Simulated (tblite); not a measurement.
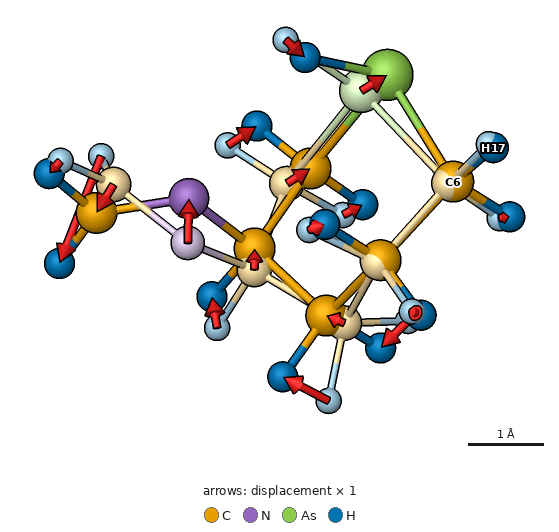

This is a relaxation of C6H12AsN. The starting structure is drawn faded, the final one solid; red arrows show the displacements, at their true length. The two geometries are superimposed by the best rigid fit.

A ball-and-stick model, seen at a tilt.

Theory: GFN2-xTB geometry optimisation, gas phase in tblite. 

Question: Which element moves most?

Answer: Hydrogen: up to 1.58 Å, against 0.63 Å for nitrogen.

Question: What did the optimiser do to the structure, and how much energy did it gain?

Answer: The atom that moves furthest after the best rigid fit is an H atom (1.58 Å). Largest moves by element: H 1.58 Å, N 0.63 Å, C 0.45 Å, As 0.42 Å. Some distances before and after: As–H 1.583 → 1.497 Å, C–N 1.299 → 1.249 Å, C–C 1.498 → 1.525 Å, C–H 1.123 → 1.095 Å. Bond angles that change, for instance: C–As–H 109.4° → 95.5°, C–As–H 108.0° → 94.9°, C–C–As 104.1° → 113.3°. Groups turn about C–N by about 75°, C–C by about 25°. After 114 geometry steps the energy has fallen by 105.0 kJ/mol.

Timing: the GFN2-xTB geometry optimisation behind this (20 atoms in its input) took 0.57 s (wall time) on one thread of AMD EPYC 9R45, with a peak memory of 0.18 GiB. The host was shared with other jobs, which can slow a run.
